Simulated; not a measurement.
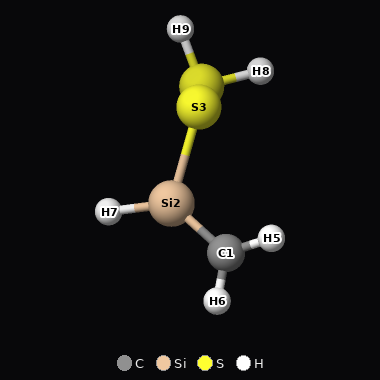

The system is CH5S2Si, SMILES C=[SiH]S[SH2+], charge +1; the picture shows the reference structure. The first coordinate is: dihedral H5–C1–Si2–S3; the second: dihedral Si2–S3–S4–H8. Nothing is relaxed (all other coordinates rigid). The grid has 9 × 9 points. Points are written as (first, second). Energies: kcal/mol, counted from the lowest grid point. Energies and slopes of some neighbouring points disagree (a jump in structure or state, or too coarse a mesh). The dihedral twists a double bond; near 90° a spin-restricted reference is unreliable. Method: RHF/def2-TZVP.

Its coordinates:

| atom | x (Å) | y (Å) | z (Å) |
| --- | --- | --- | --- |
| C | 0.3956 | 2.0859 | 0.5193 |
| Si | 0.8041 | 0.7629 | -0.4344 |
| S | 0.5791 | -1.1815 | 0.5547 |
| S | -1.0275 | -1.9826 | -0.4836 |
| H | 0.0128 | 1.9797 | 1.5171 |
| H | 0.5454 | 3.0953 | 0.1800 |
| H | 1.2929 | 0.6414 | -1.7996 |
| H | -1.9333 | -2.1333 | 0.4867 |
| H | -0.6690 | -3.2677 | -0.5401 |

Range: dihedral H5–C1–Si2–S3 from −180 to 140°; dihedral Si2–S3–S4–H8 from −180 to 140°.

What landscape does the calculation give?

The lowest grid point is at (−180°, −100°). Some other grid points that lie below all their computed neighbours, which need not make them true minima: (−180°, 60°) (1.7 kcal/mol higher); (−20°, −100°) (2.3 kcal/mol higher); (−20°, 60°) (4.7 kcal/mol higher). The highest grid point, (−100°, 140°), lies 54.5 kcal/mol above the lowest.

```
dihedral Si2–S3–S4–H8 ↓, dihedral H5–C1–Si2–S3 →  −180  −140  −100   −60  −20   20    60   100   140
                                             140   4.0  19.5  54.5  29.6  6.2  8.4  35.8  48.1  15.1
                                             100   4.1  18.6  52.8  31.2  6.8  8.0  34.4  49.6  16.2
                                              60   1.7  15.7  50.0  29.6  4.7  5.3  31.4  47.9  14.4
                                              20   2.9  17.1  51.7  30.5  5.8  6.6  33.0  49.0  15.4
                                             −20   4.6  19.0  53.8  32.3  7.5  8.4  35.0  50.9  17.1
                                             −60   2.4  17.3  52.1  28.9  4.9  6.4  33.4  47.2  14.2
                                            −100   0.0  15.1  49.4  25.9  2.3  4.2  31.1  44.0  11.4
                                            −140   0.1  15.0  49.3  26.0  2.4  4.2  31.0  44.2  11.5
                                            −180   2.0  17.3  52.2  27.6  4.2  6.3  33.5  46.1  13.1
```

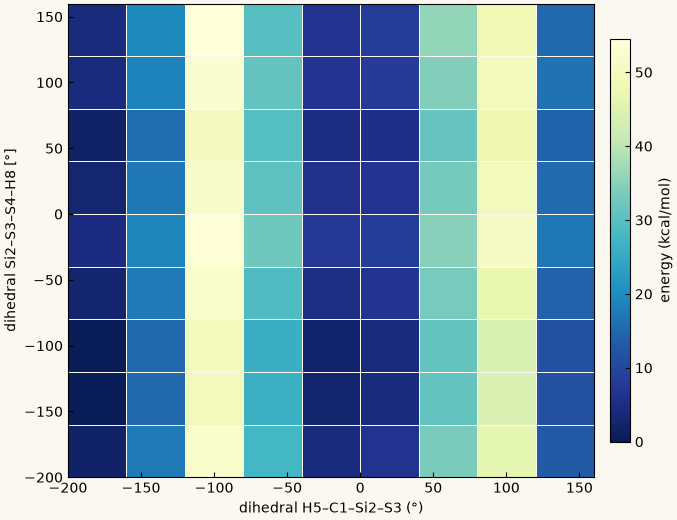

Drawn: one coloured cell a grid point.

Each point was launched as `dft run input.yaml --threads 1 --pin off --max-ram 2560MiB --backend cpu --events-out ev --progress --plain --runs-dir out`. Time for the 81 points that were run: 15 min on 1 thread of Arm Neoverse V1 (shared host).
